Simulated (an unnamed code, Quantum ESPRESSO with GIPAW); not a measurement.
# Telling kinds of oxygen apart in K₁₄Ti₂Si₅O₂₁ glass

Titanosilicate glass of composition K₁₄Ti₂Si₅O₂₁, as a cell of 42 atoms that classical molecular dynamics quenched from the melt and PBE relaxed. Each point is one O atom, with its shielding from a GIPAW calculation (PBE, Quantum ESPRESSO) and its coupling from the field gradient by the unnamed code.

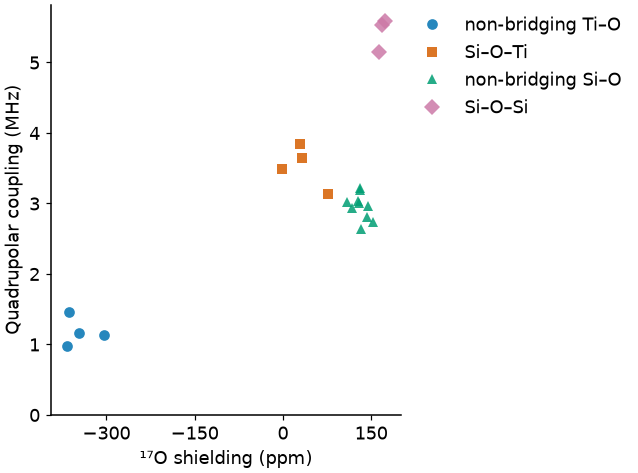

Oxygens bound to one Ti and not bridging average −345.7 ppm and oxygens in Si–O–Si bridges 168.7 ppm. The two don't overlap on this axis. The coupling parts them too: 5.4 MHz on average for the second, 1.2 MHz for the first. Computed so, ¹⁷O couplings come out about 10 to 20 % above those measured in silica. The cell is small and was cooled many orders of magnitude faster than a real melt, so the shares of the kinds of atom aren't those of the real glass; how the kinds differ is what it shows.

Wall times in the study that this comes from, which may hold more runs than are used here (PBE, K14Ti2Si5O21, 42 atoms), on shared hosts:

| program | run | k-mesh | cutoff | hardware | wall time |
| --- | --- | --- | --- | --- | --- |
| unnamed code | cell relaxation | 1×1×1 | 420 eV | 4 threads of Arm Neoverse V2 | 3.1 min |
| unnamed code | SCF and fields at the nuclei | 2×2×2 | 420 eV | 4 threads of Arm Neoverse V2 | 43 s |

Each time is that of one step. Some steps read the files of earlier runs, which need not all be listed here.

[This study's Quantum ESPRESSO runs used a patched development version (8.0dev).]
